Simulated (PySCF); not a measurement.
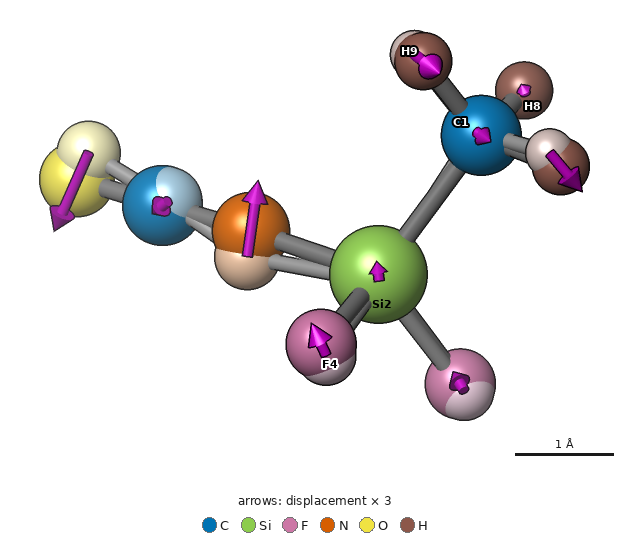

This is a relaxation of C2H3F2NOSi. The starting structure is drawn faded, the final one solid; purple arrows show the displacements, 3 times their true length. The two geometries are superimposed by the best rigid fit.

A ball-and-stick model, seen at a tilt.

The start comes from GFN2-xTB.

Level of theory: PySCF 2.14.0, density-fitted response routines, PBE0-D3(BJ)/def2-SVP geometry optimisation, gas phase. 

Describe the change and its energy.

Answer. After 17 geometry steps the energy has fallen by 0.115 eV. Largest force component: 1.4 eV/Å at the start, 0.011 eV/Å at the end. The forces were under the threshold at step 8 (counted from 0), but the run went on from there. The O atom moves most after the best rigid fit: 0.33 Å. Largest moves by element: O 0.33 Å, N 0.27 Å, H 0.21 Å, F 0.13 Å, C 0.10 Å, Si 0.07 Å. Near-neighbour distances that change, for instance: C–Si 1.878 → 1.834 Å, F–Si 1.594 → 1.610 Å, C–H 1.087 → 1.100 Å, C–O 1.151 → 1.164 Å. Among the angles between lasting bonds that change: Si–N–C 159.6° → 176.8°, F–Si–F 102.7° → 106.2°, C–Si–N 115.4° → 112.6°.

Time and hardware: the PBE0-D3(BJ)/def2-SVP geometry optimisation behind this (10 atoms in its input) took 76 s (wall time) on one thread (processor not recorded).
